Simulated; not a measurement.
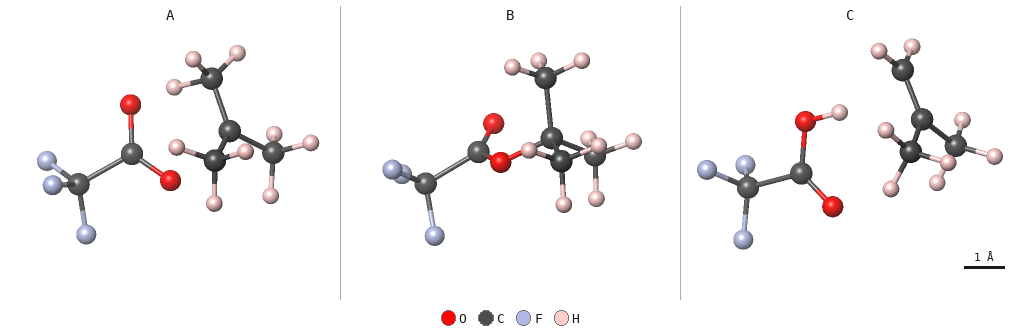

Three geometries of C$_{6}$H$_{9}$F$_{3}$O$_{2}$: a saddle point and the two minima that it joins, in shuffled order. A ball-and-stick model, seen at a tilt. Sticks join atoms that are closer than about 1.2 times the sum of their covalent radii (a little more with hydrogen).

Stationary points at PBE0-D4/def2-TZVP, single-point energies with CCSD(T)/CBS, RPA@PBE, BHLYP-D4, SPW92 (LDA), BLYP-D4, wB97X-V (def2-TZVPP where no basis is named). The energies are electronic, without zero-point or thermal terms, and both ends are the minima reached downhill from the saddle, with any fragments still in contact. CCSD(T)/CBS stands for a frozen-core estimate: MP2 correlation extrapolated from def2-TZVPP and def2-QZVPP, CCSD(T) minus MP2 from the smaller set.

Q: Identify the saddle point and describe the reaction.

A: Frame A is the saddle point. Counted by bonded pieces, B holds C₆H₉F₃O₂ and C holds C₂HF₃O₂ + C₄H₈. From B over the saddle to C, a bond forms: H–O (2.45 → 1.43 → 0.99 Å). Bonds break: C–O (1.47 → 2.26 → 3.38 Å), C–H (1.09 → 1.23 → 2.09 Å). The saddle has one imaginary mode, 682i cm⁻¹. With CCSD(T)/CBS the barrier is 42.9 kcal/mol from B and 30.6 kcal/mol from C, and C lies 12.3 kcal/mol above B.

| level | barrier from B (kcal/mol) | barrier from C (kcal/mol) | C less B (kcal/mol) |
| --- | --- | --- | --- |
| CCSD(T)/CBS | 42.9 | 30.6 | 12.3 |
| RPA@PBE | 43.3 | 30.1 | 13.2 |
| BHLYP-D4 | 42.5 | 30.7 | 11.8 |
| SPW92 (LDA) | 31.8 | 16.1 | 15.7 |
| BLYP-D4 | 29.1 | 22.3 | 6.7 |
| wB97X-V | 42.9 | 28.2 | 14.6 |

Against CCSD(T)/CBS, wB97X-V comes closest on the barrier from B (+0.0 kcal/mol) and BLYP-D4 misses most (−13.8 kcal/mol).

Time and hardware: 18 of the runs behind this (inputs of 20 atoms) took 2.7 s to 5.7 min of wall time each (median 4.1 s), on one NVIDIA H100 GPU, with 4 threads (processor not recorded). Of these: BLYP-D4/def2-TZVPP (3 runs), 2.7 to 3.4 s each; BHLYP-D4/def2-TZVPP (3 runs), 2.8 to 4.3 s each; wB97X-V/def2-TZVPP (3 runs), 3.1 to 8.5 s each; PBE0-D4/def2-TZVP vibrational analysis (3 runs), 4.2 to 5.7 min each. The times give a sense of scale, and aren't a controlled comparison. Some GPUs were shared, and the program was a development build.
